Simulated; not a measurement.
# Run report: CH9NSSn, molecular dynamics (part 1 of 5)

The run: molecular dynamics of CH9NSSn. Method and program: RKS PBE0/def2-SVP.

It belongs to a series of runs on one base structure; here: dynamics from the highest image of the converged band. Figures and captions count atoms from 1; the log counts them from 0 in places.

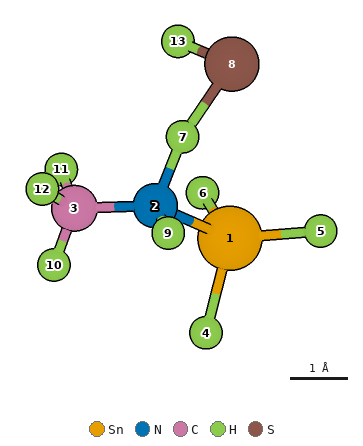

**Figure 1.** The input geometry (ball-and-stick view, seen at a tilt; atoms are numbered from 1 in the order of the input). Sticks mark near contacts.

### Input
```yaml
crystal:
  periodic: [false, false, false]
  atoms:
    - { symbol: Sn, position_ang: [-1.107914, 0.65559, 1.071573] }
    - { symbol: "N", position_ang: [0.222506, 0.456131, -0.59839] }
    - { symbol: C, position_ang: [-0.000548, -0.66113, -1.507263] }
    - { symbol: H, position_ang: [-2.588908, 0.984864, 0.234294] }
    - { symbol: H, position_ang: [-0.663022, 2.017184, 1.982492] }
    - { symbol: H, position_ang: [-1.239889, -0.860168, 1.827355] }
    - { symbol: H, position_ang: [1.24717, 0.271485, 0.199933] }
    - { symbol: S, position_ang: [2.064028, 0.031582, 1.59256] }
    - { symbol: H, position_ang: [0.310996, 1.336055, -1.110009] }
    - { symbol: H, position_ang: [-0.996854, -0.650865, -1.980782] }
    - { symbol: H, position_ang: [0.102727, -1.604641, -0.948344] }
    - { symbol: H, position_ang: [0.758906, -0.668622, -2.305045] }
    - { symbol: H, position_ang: [1.8909, -1.307563, 1.541829] }
basis:
  gaussian: { orbitals: def2-SVP }
hamiltonian:
  xc: pbe0
md:
  timestep: 0.5
  n_steps: 200
  ensemble: nve
  temperature: 300.0
  initial_velocities: maxwell_boltzmann
  seed: 6086
```

Run on 2 threads of Arm Neoverse V1, 24 GiB of memory available, shared host.

Run as:
```bash
dft run input.yaml --threads 2 --pin off --max-ram 3072MiB --backend cpu --events-out ev --progress --plain --runs-dir out
```

### What the program printed
```
Engine: dft, aarch64-unknown-linux-gnu
Functional definition: PBE0
  parameter a = 0.25
  parameter kappa = 0.804
  parameter beta = 0.06672455060314922
  exchange = (1 - a)*pbe_x(kappa = kappa, mu = beta*pi^2/3) + a*exact_x
  correlation = pbe_c(beta = beta)
1364 factors; integrals over basis functions are off by at most 3.3e-4 eV
mean field evaluation 1: about -19322.5117 eV, gradient 4.5e1 eV
mean field evaluation 2: about -19317.6437 eV, gradient 6.4e1 eV
mean field evaluation 4: about -19327.1260 eV, gradient 2.5e0 eV
mean field evaluation 8: about -19327.1725 eV, gradient 1.3e-1 eV
mean field evaluation 16: about -19327.1725 eV, gradient 6.5e-5 eV
mean field -19327.17251719 eV, -710.2604895786 hartree, gradient 6.5e-5 eV, S^2 0.000000; 0 other end points of the search recorded, 0 dependent functions left out
the calculation of the forces begins
reference -19327.17254978 eV, -710.2604907765 hartree; 30, 30 occupied and 87, 87 virtual orbitals, 1364 factors
md step     0: t =     0.00 fs  T =   300.0 K  F+E_penalty+E_count = -19327.17251719 eV  E_kin = 0.426558 eV  conserved = -19326.74595919 eV  (25 SCF iters)
these checks for a lower state are left out or cut short: starts, cluster_reference, orbital_swaps, neighbouring_geometries, increment
1364 factors; integrals over basis functions are off by at most 3.2e-4 eV
mean field -19327.16661139 eV, -710.2602725446 hartree, gradient 1.6e-5 eV, S^2 0.000000; 0 other end points of the search recorded, 0 dependent functions left out
the calculation of the forces begins
reference -19327.16664396 eV, -710.2602737416 hartree; 30, 30 occupied and 87, 87 virtual orbitals, 1364 factors
md step     1: t =     0.50 fs  T =   295.9 K  F+E_penalty+E_count = -19327.16661139 eV  E_kin = 0.420711 eV  conserved = -19326.74590018 eV  (29 SCF iters)
[... from here on the SCF iterations and repeated set-up lines of each step are left out, up to the last step ...]
md step     2: t =     1.00 fs  T =   283.8 K  F+E_penalty+E_count = -19327.14922097 eV  E_kin = 0.403505 eV  conserved = -19326.74571590 eV  (29 SCF iters)
md step     3: t =     1.50 fs  T =   265.7 K  F+E_penalty+E_count = -19327.12326429 eV  E_kin = 0.377803 eV  conserved = -19326.74546104 eV  (29 SCF iters)
md step     4: t =     2.00 fs  T =   244.4 K  F+E_penalty+E_count = -19327.09276206 eV  E_kin = 0.347554 eV  conserved = -19326.74520844 eV  (29 SCF iters)
md step     5: t =     2.50 fs  T =   222.7 K  F+E_penalty+E_count = -19327.06170536 eV  E_kin = 0.316683 eV  conserved = -19326.74502218 eV  (29 SCF iters)
md step     6: t =     3.00 fs  T =   202.6 K  F+E_penalty+E_count = -19327.03305744 eV  E_kin = 0.288123 eV  conserved = -19326.74493475 eV  (29 SCF iters)
md step     7: t =     3.50 fs  T =   185.2 K  F+E_penalty+E_count = -19327.00824186 eV  E_kin = 0.263304 eV  conserved = -19326.74493809 eV  (29 SCF iters)
md step     8: t =     4.00 fs  T =   170.4 K  F+E_penalty+E_count = -19326.98725097 eV  E_kin = 0.242257 eV  conserved = -19326.74499352 eV  (23 SCF iters)
md step     9: t =     4.50 fs  T =   157.7 K  F+E_penalty+E_count = -19326.96923818 eV  E_kin = 0.224187 eV  conserved = -19326.74505096 eV  (24 SCF iters)
md step    10: t =     5.00 fs  T =   146.4 K  F+E_penalty+E_count = -19326.95329592 eV  E_kin = 0.208226 eV  conserved = -19326.74506971 eV  (24 SCF iters)
md step    11: t =     5.50 fs  T =   136.5 K  F+E_penalty+E_count = -19326.93910068 eV  E_kin = 0.194069 eV  conserved = -19326.74503215 eV  (24 SCF iters)
md step    12: t =     6.00 fs  T =   128.2 K  F+E_penalty+E_count = -19326.92719874 eV  E_kin = 0.182249 eV  conserved = -19326.74494948 eV  (25 SCF iters)
md step    13: t =     6.50 fs  T =   122.4 K  F+E_penalty+E_count = -19326.91883526 eV  E_kin = 0.173977 eV  conserved = -19326.74485831 eV  (30 SCF iters)
md step    14: t =     7.00 fs  T =   120.0 K  F+E_penalty+E_count = -19326.91538452 eV  E_kin = 0.170578 eV  conserved = -19326.74480689 eV  (31 SCF iters)
md step    15: t =     7.50 fs  T =   121.5 K  F+E_penalty+E_count = -19326.91760749 eV  E_kin = 0.172775 eV  conserved = -19326.74483241 eV  (31 SCF iters)
md step    16: t =     8.00 fs  T =   126.7 K  F+E_penalty+E_count = -19326.92507873 eV  E_kin = 0.180137 eV  conserved = -19326.74494221 eV  (29 SCF iters)
md step    17: t =     8.50 fs  T =   134.3 K  F+E_penalty+E_count = -19326.93607092 eV  E_kin = 0.190961 eV  conserved = -19326.74510957 eV  (29 SCF iters)
md step    18: t =     9.00 fs  T =   142.5 K  F+E_penalty+E_count = -19326.94796246 eV  E_kin = 0.202676 eV  conserved = -19326.74528672 eV  (26 SCF iters)
md step    19: t =     9.50 fs  T =   149.5 K  F+E_penalty+E_count = -19326.95797642 eV  E_kin = 0.212552 eV  conserved = -19326.74542491 eV  (30 SCF iters)
md step    20: t =    10.00 fs  T =   153.6 K  F+E_penalty+E_count = -19326.96394275 eV  E_kin = 0.218453 eV  conserved = -19326.74549025 eV  (30 SCF iters)
md step    21: t =    10.50 fs  T =   154.3 K  F+E_penalty+E_count = -19326.96483555 eV  E_kin = 0.219365 eV  conserved = -19326.74547016 eV  (30 SCF iters)
md step    22: t =    11.00 fs  T =   151.6 K  F+E_penalty+E_count = -19326.96097302 eV  E_kin = 0.215599 eV  conserved = -19326.74537359 eV  (30 SCF iters)
md step    23: t =    11.50 fs  T =   146.7 K  F+E_penalty+E_count = -19326.95386902 eV  E_kin = 0.208640 eV  conserved = -19326.74522897 eV  (30 SCF iters)
md step    24: t =    12.00 fs  T =   141.2 K  F+E_penalty+E_count = -19326.94577552 eV  E_kin = 0.200696 eV  conserved = -19326.74507966 eV  (24 SCF iters)
md step    25: t =    12.50 fs  T =   136.5 K  F+E_penalty+E_count = -19326.93900495 eV  E_kin = 0.194033 eV  conserved = -19326.74497176 eV  (24 SCF iters)
md step    26: t =    13.00 fs  T =   133.8 K  F+E_penalty+E_count = -19326.93521543 eV  E_kin = 0.190277 eV  conserved = -19326.74493873 eV  (24 SCF iters)
md step    27: t =    13.50 fs  T =   133.6 K  F+E_penalty+E_count = -19326.93490755 eV  E_kin = 0.189922 eV  conserved = -19326.74498558 eV  (24 SCF iters)
md step    28: t =    14.00 fs  T =   135.2 K  F+E_penalty+E_count = -19326.93735981 eV  E_kin = 0.192276 eV  conserved = -19326.74508404 eV  (24 SCF iters)
md step    29: t =    14.50 fs  T =   137.8 K  F+E_penalty+E_count = -19326.94105924 eV  E_kin = 0.195873 eV  conserved = -19326.74518610 eV  (30 SCF iters)
md step    30: t =    15.00 fs  T =   140.1 K  F+E_penalty+E_count = -19326.94443401 eV  E_kin = 0.199187 eV  conserved = -19326.74524719 eV  (31 SCF iters)
md step    31: t =    15.50 fs  T =   141.6 K  F+E_penalty+E_count = -19326.94653232 eV  E_kin = 0.201285 eV  conserved = -19326.74524750 eV  (30 SCF iters)
md step    32: t =    16.00 fs  T =   142.2 K  F+E_penalty+E_count = -19326.94731997 eV  E_kin = 0.202120 eV  conserved = -19326.74520038 eV  (30 SCF iters)
md step    33: t =    16.50 fs  T =   142.3 K  F+E_penalty+E_count = -19326.94748618 eV  E_kin = 0.202346 eV  conserved = -19326.74513994 eV  (31 SCF iters)
md step    34: t =    17.00 fs  T =   142.7 K  F+E_penalty+E_count = -19326.94793786 eV  E_kin = 0.202839 eV  conserved = -19326.74509846 eV  (30 SCF iters)
md step    35: t =    17.50 fs  T =   143.6 K  F+E_penalty+E_count = -19326.94931862 eV  E_kin = 0.204230 eV  conserved = -19326.74508824 eV  (30 SCF iters)
md step    36: t =    18.00 fs  T =   145.4 K  F+E_penalty+E_count = -19326.95181569 eV  E_kin = 0.206715 eV  conserved = -19326.74510097 eV  (29 SCF iters)
md step    37: t =    18.50 fs  T =   147.8 K  F+E_penalty+E_count = -19326.95527630 eV  E_kin = 0.210156 eV  conserved = -19326.74512007 eV  (27 SCF iters)
md step    38: t =    19.00 fs  T =   150.7 K  F+E_penalty+E_count = -19326.95945404 eV  E_kin = 0.214319 eV  conserved = -19326.74513495 eV  (29 SCF iters)
md step    39: t =    19.50 fs  T =   154.0 K  F+E_penalty+E_count = -19326.96417615 eV  E_kin = 0.219030 eV  conserved = -19326.74514588 eV  (29 SCF iters)
md step    40: t =    20.00 fs  T =   157.7 K  F+E_penalty+E_count = -19326.96934877 eV  E_kin = 0.224189 eV  conserved = -19326.74515997 eV  (29 SCF iters)
md step    41: t =    20.50 fs  T =   161.5 K  F+E_penalty+E_count = -19326.97485678 eV  E_kin = 0.229674 eV  conserved = -19326.74518303 eV  (29 SCF iters)
md step    42: t =    21.00 fs  T =   165.5 K  F+E_penalty+E_count = -19326.98047680 eV  E_kin = 0.235263 eV  conserved = -19326.74521341 eV  (29 SCF iters)
md step    43: t =    21.50 fs  T =   169.2 K  F+E_penalty+E_count = -19326.98588850 eV  E_kin = 0.240645 eV  conserved = -19326.74524308 eV  (29 SCF iters)
md step    44: t =    22.00 fs  T =   172.7 K  F+E_penalty+E_count = -19326.99078000 eV  E_kin = 0.245517 eV  conserved = -19326.74526256 eV  (29 SCF iters)
md step    45: t =    22.50 fs  T =   175.6 K  F+E_penalty+E_count = -19326.99497434 eV  E_kin = 0.249707 eV  conserved = -19326.74526700 eV  (29 SCF iters)
md step    46: t =    23.00 fs  T =   178.1 K  F+E_penalty+E_count = -19326.99849036 eV  E_kin = 0.253231 eV  conserved = -19326.74525920 eV  (30 SCF iters)
md step    47: t =    23.50 fs  T =   180.2 K  F+E_penalty+E_count = -19327.00150232 eV  E_kin = 0.256257 eV  conserved = -19326.74524489 eV  (29 SCF iters)
md step    48: t =    24.00 fs  T =   182.2 K  F+E_penalty+E_count = -19327.00424991 eV  E_kin = 0.259019 eV  conserved = -19326.74523050 eV  (29 SCF iters)
md step    49: t =    24.50 fs  T =   184.1 K  F+E_penalty+E_count = -19327.00695985 eV  E_kin = 0.261741 eV  conserved = -19326.74521849 eV  (30 SCF iters)
md step    50: t =    25.00 fs  T =   186.1 K  F+E_penalty+E_count = -19327.00980991 eV  E_kin = 0.264597 eV  conserved = -19326.74521245 eV  (29 SCF iters)
md step    51: t =    25.50 fs  T =   188.2 K  F+E_penalty+E_count = -19327.01288036 eV  E_kin = 0.267662 eV  conserved = -19326.74521857 eV  (30 SCF iters)
md step    52: t =    26.00 fs  T =   190.5 K  F+E_penalty+E_count = -19327.01606462 eV  E_kin = 0.270822 eV  conserved = -19326.74524216 eV  (30 SCF iters)
md step    53: t =    26.50 fs  T =   192.5 K  F+E_penalty+E_count = -19327.01900228 eV  E_kin = 0.273725 eV  conserved = -19326.74527766 eV  (30 SCF iters)
md step    54: t =    27.00 fs  T =   194.0 K  F+E_penalty+E_count = -19327.02116876 eV  E_kin = 0.275863 eV  conserved = -19326.74530528 eV  (30 SCF iters)
md step    55: t =    27.50 fs  T =   194.7 K  F+E_penalty+E_count = -19327.02217196 eV  E_kin = 0.276872 eV  conserved = -19326.74529959 eV  (29 SCF iters)
md step    56: t =    28.00 fs  T =   194.7 K  F+E_penalty+E_count = -19327.02213024 eV  E_kin = 0.276885 eV  conserved = -19326.74524533 eV  (28 SCF iters)
md step    57: t =    28.50 fs  T =   194.6 K  F+E_penalty+E_count = -19327.02189612 eV  E_kin = 0.276747 eV  conserved = -19326.74514940 eV  (30 SCF iters)
md step    58: t =    29.00 fs  T =   195.5 K  F+E_penalty+E_count = -19327.02295052 eV  E_kin = 0.277910 eV  conserved = -19326.74504026 eV  (30 SCF iters)
md step    59: t =    29.50 fs  T =   198.3 K  F+E_penalty+E_count = -19327.02697387 eV  E_kin = 0.282018 eV  conserved = -19326.74495555 eV  (29 SCF iters)
md step    60: t =    30.00 fs  T =   204.2 K  F+E_penalty+E_count = -19327.03526912 eV  E_kin = 0.290342 eV  conserved = -19326.74492747 eV  (30 SCF iters)
md step    61: t =    30.50 fs  T =   213.3 K  F+E_penalty+E_count = -19327.04826549 eV  E_kin = 0.303295 eV  conserved = -19326.74497056 eV  (30 SCF iters)
md step    62: t =    31.00 fs  T =   225.2 K  F+E_penalty+E_count = -19327.06528774 eV  E_kin = 0.320210 eV  conserved = -19326.74507744 eV  (29 SCF iters)
md step    63: t =    31.50 fs  T =   238.7 K  F+E_penalty+E_count = -19327.08466359 eV  E_kin = 0.339442 eV  conserved = -19326.74522186 eV  (29 SCF iters)
md step    64: t =    32.00 fs  T =   252.3 K  F+E_penalty+E_count = -19327.10412481 eV  E_kin = 0.358757 eV  conserved = -19326.74536767 eV  (29 SCF iters)
md step    65: t =    32.50 fs  T =   264.4 K  F+E_penalty+E_count = -19327.12136268 eV  E_kin = 0.375881 eV  conserved = -19326.74548120 eV  (29 SCF iters)
md step    66: t =    33.00 fs  T =   273.6 K  F+E_penalty+E_count = -19327.13454931 eV  E_kin = 0.389006 eV  conserved = -19326.74554317 eV  (29 SCF iters)
md step    67: t =    33.50 fs  T =   279.3 K  F+E_penalty+E_count = -19327.14264961 eV  E_kin = 0.397097 eV  conserved = -19326.74555263 eV  (30 SCF iters)
md step    68: t =    34.00 fs  T =   281.3 K  F+E_penalty+E_count = -19327.14544170 eV  E_kin = 0.399916 eV  conserved = -19326.74552612 eV  (29 SCF iters)
md step    69: t =    34.50 fs  T =   279.8 K  F+E_penalty+E_count = -19327.14327838 eV  E_kin = 0.397791 eV  conserved = -19326.74548707 eV  (30 SCF iters)
md step    70: t =    35.00 fs  T =   275.2 K  F+E_penalty+E_count = -19327.13674264 eV  E_kin = 0.391290 eV  conserved = -19326.74545304 eV  (31 SCF iters)
md step    71: t =    35.50 fs  T =   267.9 K  F+E_penalty+E_count = -19327.12638964 eV  E_kin = 0.380964 eV  conserved = -19326.74542535 eV  (31 SCF iters)
md step    72: t =    36.00 fs  T =   258.3 K  F+E_penalty+E_count = -19327.11272232 eV  E_kin = 0.367334 eV  conserved = -19326.74538879 eV  (31 SCF iters)
md step    73: t =    36.50 fs  T =   246.9 K  F+E_penalty+E_count = -19327.09641461 eV  E_kin = 0.351094 eV  conserved = -19326.74532072 eV  (31 SCF iters)
md step    74: t =    37.00 fs  T =   234.5 K  F+E_penalty+E_count = -19327.07864141 eV  E_kin = 0.333434 eV  conserved = -19326.74520705 eV  (31 SCF iters)
md step    75: t =    37.50 fs  T =   222.4 K  F+E_penalty+E_count = -19327.06127130 eV  E_kin = 0.316215 eV  conserved = -19326.74505677 eV  (28 SCF iters)
md step    76: t =    38.00 fs  T =   212.3 K  F+E_penalty+E_count = -19327.04671480 eV  E_kin = 0.301812 eV  conserved = -19326.74490325 eV  (25 SCF iters)
md step    77: t =    38.50 fs  T =   205.8 K  F+E_penalty+E_count = -19327.03741108 eV  E_kin = 0.292621 eV  conserved = -19326.74479016 eV  (25 SCF iters)
md step    78: t =    39.00 fs  T =   204.2 K  F+E_penalty+E_count = -19327.03515863 eV  E_kin = 0.290407 eV  conserved = -19326.74475155 eV  (25 SCF iters)
md step    79: t =    39.50 fs  T =   208.0 K  F+E_penalty+E_count = -19327.04058779 eV  E_kin = 0.295790 eV  conserved = -19326.74479795 eV  (25 SCF iters)
md step    80: t =    40.00 fs  T =   216.7 K  F+E_penalty+E_count = -19327.05298167 eV  E_kin = 0.308064 eV  conserved = -19326.74491744 eV  (25 SCF iters)
md step    81: t =    40.50 fs  T =   228.8 K  F+E_penalty+E_count = -19327.07045351 eV  E_kin = 0.325370 eV  conserved = -19326.74508335 eV  (31 SCF iters)
md step    82: t =    41.00 fs  T =   242.7 K  F+E_penalty+E_count = -19327.09035868 eV  E_kin = 0.345094 eV  conserved = -19326.74526446 eV  (31 SCF iters)
md step    83: t =    41.50 fs  T =   256.3 K  F+E_penalty+E_count = -19327.10979760 eV  E_kin = 0.364368 eV  conserved = -19326.74542950 eV  (29 SCF iters)
md step    84: t =    42.00 fs  T =   267.7 K  F+E_penalty+E_count = -19327.12613020 eV  E_kin = 0.380582 eV  conserved = -19326.74554836 eV  (29 SCF iters)
md step    85: t =    42.50 fs  T =   275.6 K  F+E_penalty+E_count = -19327.13746499 eV  E_kin = 0.391869 eV  conserved = -19326.74559569 eV  (30 SCF iters)
md step    86: t =    43.00 fs  T =   279.6 K  F+E_penalty+E_count = -19327.14305945 eV  E_kin = 0.397501 eV  conserved = -19326.74555846 eV  (30 SCF iters)
md step    87: t =    43.50 fs  T =   280.0 K  F+E_penalty+E_count = -19327.14351074 eV  E_kin = 0.398065 eV  conserved = -19326.74544557 eV  (30 SCF iters)
md step    88: t =    44.00 fs  T =   278.0 K  F+E_penalty+E_count = -19327.14059523 eV  E_kin = 0.395303 eV  conserved = -19326.74529244 eV  (31 SCF iters)
md step    89: t =    44.50 fs  T =   275.4 K  F+E_penalty+E_count = -19327.13670089 eV  E_kin = 0.391547 eV  conserved = -19326.74515393 eV  (31 SCF iters)
md step    90: t =    45.00 fs  T =   273.5 K  F+E_penalty+E_count = -19327.13397810 eV  E_kin = 0.388894 eV  conserved = -19326.74508427 eV  (31 SCF iters)
md step    91: t =    45.50 fs  T =   273.2 K  F+E_penalty+E_count = -19327.13351282 eV  E_kin = 0.388399 eV  conserved = -19326.74511375 eV  (29 SCF iters)
md step    92: t =    46.00 fs  T =   274.0 K  F+E_penalty+E_count = -19327.13486854 eV  E_kin = 0.389631 eV  conserved = -19326.74523721 eV  (31 SCF iters)
md step    93: t =    46.50 fs  T =   274.8 K  F+E_penalty+E_count = -19327.13619104 eV  E_kin = 0.390777 eV  conserved = -19326.74541356 eV  (30 SCF iters)
md step    94: t =    47.00 fs  T =   273.8 K  F+E_penalty+E_count = -19327.13485734 eV  E_kin = 0.389277 eV  conserved = -19326.74558057 eV  (29 SCF iters)
md step    95: t =    47.50 fs  T =   269.2 K  F+E_penalty+E_count = -19327.12846345 eV  E_kin = 0.382794 eV  conserved = -19326.74566949 eV  (28 SCF iters)
md step    96: t =    48.00 fs  T =   260.4 K  F+E_penalty+E_count = -19327.11588690 eV  E_kin = 0.370262 eV  conserved = -19326.74562524 eV  (29 SCF iters)
md step    97: t =    48.50 fs  T =   248.0 K  F+E_penalty+E_count = -19327.09809627 eV  E_kin = 0.352663 eV  conserved = -19326.74543355 eV  (31 SCF iters)
md step    98: t =    49.00 fs  T =   234.3 K  F+E_penalty+E_count = -19327.07829578 eV  E_kin = 0.333149 eV  conserved = -19326.74514696 eV  (30 SCF iters)
md step    99: t =    49.50 fs  T =   222.4 K  F+E_penalty+E_count = -19327.06104450 eV  E_kin = 0.316160 eV  conserved = -19326.74488422 eV  (31 SCF iters)
md step   100: t =    50.00 fs  T =   215.0 K  F+E_penalty+E_count = -19327.05042257 eV  E_kin = 0.305646 eV  conserved = -19326.74477619 eV  (31 SCF iters)
md step   101: t =    50.50 fs  T =   213.2 K  F+E_penalty+E_count = -19327.04806883 eV  E_kin = 0.303186 eV  conserved = -19326.74488300 eV  (31 SCF iters)
md step   102: t =    51.00 fs  T =   216.0 K  F+E_penalty+E_count = -19327.05230371 eV  E_kin = 0.307156 eV  conserved = -19326.74514811 eV  (31 SCF iters)
md step   103: t =    51.50 fs  T =   220.5 K  F+E_penalty+E_count = -19327.05898275 eV  E_kin = 0.313547 eV  conserved = -19326.74543622 eV  (30 SCF iters)
md step   104: t =    52.00 fs  T =   223.6 K  F+E_penalty+E_count = -19327.06353687 eV  E_kin = 0.317918 eV  conserved = -19326.74561876 eV  (30 SCF iters)
md step   105: t =    52.50 fs  T =   223.2 K  F+E_penalty+E_count = -19327.06295306 eV  E_kin = 0.317317 eV  conserved = -19326.74563596 eV  (30 SCF iters)
md step   106: t =    53.00 fs  T =   218.9 K  F+E_penalty+E_count = -19327.05675161 eV  E_kin = 0.311248 eV  conserved = -19326.74550386 eV  (30 SCF iters)
md step   107: t =    53.50 fs  T =   212.1 K  F+E_penalty+E_count = -19327.04680548 eV  E_kin = 0.301520 eV  conserved = -19326.74528520 eV  (30 SCF iters)
md step   108: t =    54.00 fs  T =   204.9 K  F+E_penalty+E_count = -19327.03640586 eV  E_kin = 0.291351 eV  conserved = -19326.74505511 eV  (30 SCF iters)
md step   109: t =    54.50 fs  T =   199.9 K  F+E_penalty+E_count = -19327.02909472 eV  E_kin = 0.284218 eV  conserved = -19326.74487711 eV  (30 SCF iters)
md step   110: t =    55.00 fs  T =   198.9 K  F+E_penalty+E_count = -19327.02765336 eV  E_kin = 0.282863 eV  conserved = -19326.74479054 eV  (25 SCF iters)
```

The PBE0/def2-SVP dynamics run behind this (13 atoms in its input) needed 14 min of wall time on 2 threads of Arm Neoverse V1. The machine was shared with other jobs. The program was a development build.
